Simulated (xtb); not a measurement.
# CH3CuN2S (Cu(NH3)(NCS)) at GFN2-xTB

What is the vertical singlet–triplet gap of CH3CuN2S (Cu(NH3)(NCS)) at GFN2-xTB? 

The results are computed with xtb 6.7.1.

18 further runs of the same task are left out: 18 set aside as unsound or not needed.

## (1) The system as given

CH3CuN2S has 8 atoms, charge 0, and is taken as a singlet. SMILES: `[NH3]->[Cu][N]=C=S`. The shape comes from GFN2-xTB, which is rough for such elements, and wasn't checked as a minimum. This is one conformer, not always the lowest.

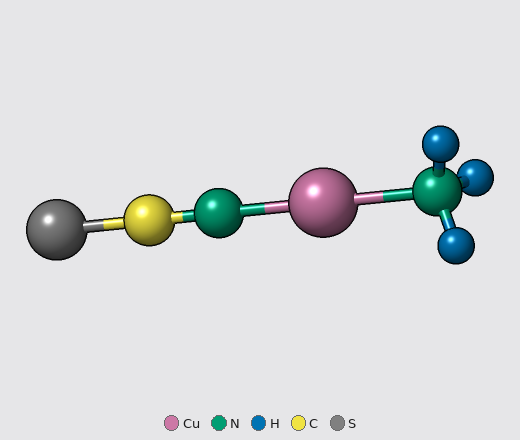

The structure, seen from a chosen angle (copper pink, nitrogen teal, hydrogen blue, carbon yellow, sulfur grey).

## (2) Energy and forces at GFN2-xTB

start.xyz

```xyz
8

Cu     0.000760     0.001020     0.060930
N     -0.004210    -0.016710     1.993620
H      0.804790    -0.533540     2.330420
H     -0.855120    -0.464270     2.326330
H      0.035200     0.938350     2.342040
N      0.004640     0.016860    -1.708010
C      0.006000     0.024070    -2.888280
S      0.007940     0.034220    -4.457040
```

On the command line:

```bash
$ xtb --grad -u 0 --gfn2 -- start.xyz > xtb.out 2> xtb.err
```

Standard output:

```text
* xtb version 6.7.1
[...]
          :  # basis functions                  35          :
[...]
          :  # electrons                        34          :
[...]
          :  Hamiltonian                  GFN2-xTB          :
[...]
          :  net charge                          0          :
          :  unpaired electrons                  0          :
[...]
   *** convergence criteria satisfied after 12 iterations ***
[...]
         ::                     SUMMARY                     ::
         :::::::::::::::::::::::::::::::::::::::::::::::::::::
         :: total energy             -16.665862264815 Eh    ::
         :: gradient norm              0.000167062530 Eh/a0 ::
         :: HOMO-LUMO gap              4.271515982956 eV    ::
         ::.................................................::
         :: SCC energy               -16.846652476407 Eh    ::
         :: -> isotropic ES            0.039096083625 Eh    ::
         :: -> anisotropic ES          0.003838370176 Eh    ::
         :: -> anisotropic XC          0.006687653767 Eh    ::
         :: -> dispersion             -0.004219267208 Eh    ::
         :: repulsion energy           0.180790211592 Eh    ::
         :: add. restraining           0.000000000000 Eh    ::
         :: total charge               0.000000000000 e     ::
         :::::::::::::::::::::::::::::::::::::::::::::::::::::
[...]
        17        2.0000           -0.3387913              -9.2190 (HOMO)
        18                         -0.1818160              -4.9475 (LUMO)
[...]
     #   Z          covCN         q      C6AA      α(0)
     1  29 Cu       1.602     0.099   147.797    27.682
     2   7 N        3.363    -0.289    27.440     7.780
     3   1 H        0.860     0.209     1.063     1.615
     4   1 H        0.860     0.209     1.063     1.615
     5   1 H        0.860     0.209     1.063     1.615
     6   7 N        1.746    -0.260    27.560     7.770
     7   6 C        1.890     0.171    27.022     8.396
     8  16 S        0.995    -0.345   154.106    20.996
[...]
     #   Z sym  total        # sym  WBO       # sym  WBO       # sym  WBO
 ---------------------------------------------------------------------------
     1  29 Cu   1.553 --     6 N    0.840     2 N    0.570
     2   7 N    3.423 --     5 H    0.943     3 H    0.943     4 H    0.943
                             1 Cu   0.570
     3   1 H    0.956 --     2 N    0.943
     4   1 H    0.956 --     2 N    0.943
     5   1 H    0.956 --     2 N    0.943
     6   7 N    3.475 --     7 C    2.233     1 Cu   0.840     8 S    0.378
     7   6 C    3.953 --     6 N    2.233     8 S    1.675
     8  16 S    2.111 --     7 C    1.675     6 N    0.378
 ---------------------------------------------------------------------------
[...]
molecular dipole:
                 x           y           z       tot (Debye)
 q only:       -0.009      -0.037       4.499
   full:       -0.010      -0.041       4.932      12.536
molecular quadrupole (traceless):
[...]
          | TOTAL ENERGY              -16.665862264815 Eh   |
          | GRADIENT NORM               0.000167062530 Eh/α |
          | HOMO-LUMO GAP               4.271515982956 eV   |
           -------------------------------------------------
[...]
```

Standard error:

```text
normal termination of xtb
```

It took 0.034 s on 1 thread of Intel Xeon Platinum 8488C (Sapphire Rapids), shared host.

## (3) The triplet, same level

mol.xyz

```xyz
8

Cu     0.000760     0.001020     0.060930
N     -0.004210    -0.016710     1.993620
H      0.804790    -0.533540     2.330420
H     -0.855120    -0.464270     2.326330
H      0.035200     0.938350     2.342040
N      0.004640     0.016860    -1.708010
C      0.006000     0.024070    -2.888280
S      0.007940     0.034220    -4.457040
```

On the command line:

```bash
$ xtb mol.xyz -u 2 --grad | tee mol.out
```

Standard output, cut to the lines that bear on the results:

```text
* xtb version 6.7.1
[...]
          :  # basis functions                  35          :
[...]
          :  # electrons                        34          :
[...]
          :  Hamiltonian                  GFN2-xTB          :
[...]
          :  net charge                          0          :
          :  unpaired electrons                  2          :
[...]
   *** convergence criteria satisfied after 15 iterations ***
[...]
         ::                     SUMMARY                     ::
         :::::::::::::::::::::::::::::::::::::::::::::::::::::
         :: total energy             -16.498747817279 Eh    ::
         :: gradient norm              0.155957341623 Eh/a0 ::
         :: HOMO-LUMO gap              0.000010449449 eV    ::
         ::.................................................::
         :: SCC energy               -16.679538028871 Eh    ::
         :: -> isotropic ES            0.034757179979 Eh    ::
         :: -> anisotropic ES          0.003038788589 Eh    ::
         :: -> anisotropic XC          0.002818472059 Eh    ::
         :: -> dispersion             -0.004239484629 Eh    ::
         :: repulsion energy           0.180790211592 Eh    ::
         :: add. restraining           0.000000000000 Eh    ::
         :: total charge              -0.000000000000 e     ::
         :::::::::::::::::::::::::::::::::::::::::::::::::::::
[...]
        18        0.5001           -0.1665313              -4.5315 (HOMO)
        19        0.4999           -0.1665309              -4.5315 (LUMO)
[...]
molecular dipole:
                 x           y           z       tot (Debye)
 q only:       -0.009      -0.034       4.081
   full:       -0.010      -0.040       4.789      12.173
molecular quadrupole (traceless):
[...]
          | TOTAL ENERGY              -16.498747817279 Eh   |
          | GRADIENT NORM               0.155957341623 Eh/α |
          | HOMO-LUMO GAP               0.000010449449 eV   |
           -------------------------------------------------
[...]
```

Standard error:

```text
normal termination of xtb
```

It took 0.034 s on 1 thread of Intel Xeon Platinum 8488C (Sapphire Rapids), shared host.

## (4) Outcome

Level: GFN2-xTB.

```
                                        quantity          value
                           singlet: total energy   -16.66586 Eh
                          singlet: dipole moment        12.54 D
                            singlet: HOMO energy       -9.22 eV
                            singlet: LUMO energy       -4.95 eV
                          singlet: HOMO–LUMO gap        4.27 eV
                      singlet: dispersion energy  -11.08 kJ/mol
               singlet: largest force on an atom     0.006 eV/Å
         singlet: mean polarisability (D4 model)     77.5 bohr³
                           triplet: total energy   -16.49875 Eh
                          triplet: dipole moment        12.17 D
            triplet: HOMO energy (partly filled)       -4.53 eV
                            triplet: LUMO energy       -4.53 eV
                      triplet: dispersion energy  -11.13 kJ/mol
               triplet: largest force on an atom     6.826 eV/Å
         triplet: mean polarisability (D4 model)     77.4 bohr³
vertical energy of the triplet above the singlet       4.547 eV
```

What this shows: The method runs without spin polarisation, so open shells lack the exchange term that lowers high spin: such gaps come out too high and can have the wrong sign. At this shape the triplet lies 4.55 eV (439 kJ/mol) above the singlet.
